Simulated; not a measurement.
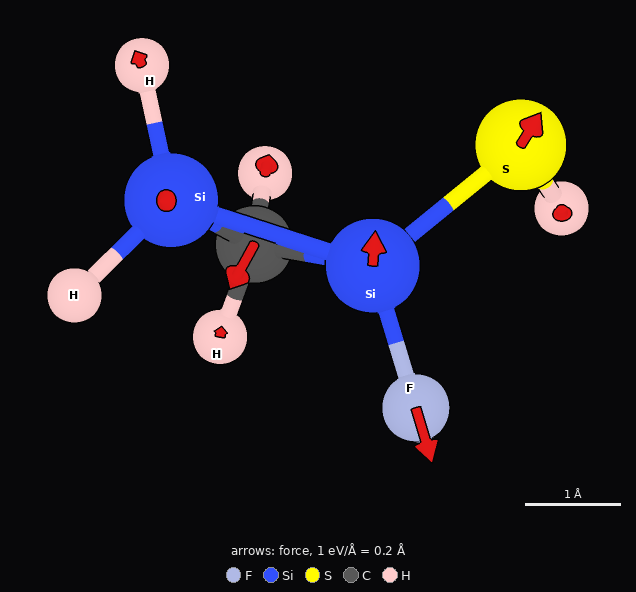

Starting geometry of CH5FSSi2 (coarse preliminary run) with the computed forces as red arrows. The picture is a ball-and-stick view, seen at a tilt.

The start comes from a force field.

Theory: RKS PBE-D4/def2-SVP. Set-up: force threshold 0.03 eV/Å; at most 200 steps.

> What follows when this structure is relaxed?

It isn't relaxed: the largest force vector, on the C atom, is 3.69 eV/Å. The final displacements follow the starting forces only in part (cosine between the two patterns 0.35). An H atom moves most after the best rigid fit: 0.31 Å. By element the largest moves are H 0.31 Å, S 0.26 Å, C 0.26 Å, Si 0.18 Å, F 0.14 Å. Some distances before and after: C–Si 1.807 → 1.959 Å, C–Si 1.785 → 1.882 Å, F–Si 1.565 → 1.644 Å, S–Si 2.076 → 2.137 Å. Bond angles that change, for instance: S–Si–C 105.9° → 118.4°, H–Si–H 121.0° → 113.2°, C–Si–H 110.6° → 117.0°. Over 6 accepted moves (7 points after the start) the energy falls by 0.827 eV. Largest force component: 3.2 eV/Å at the start, 0.016 eV/Å at the end. The line search rejected the trial step at point 5 of the run, counted from 0.

The run behind this (10 atoms in its input) needed 11 s of wall time on 4 threads of Arm Neoverse V1. The command was `dft run in.yaml --threads 4 --pin off --events-out ev --progress --plain --max-ram 10444MiB`. The host was shared with other jobs. The program was a development build.
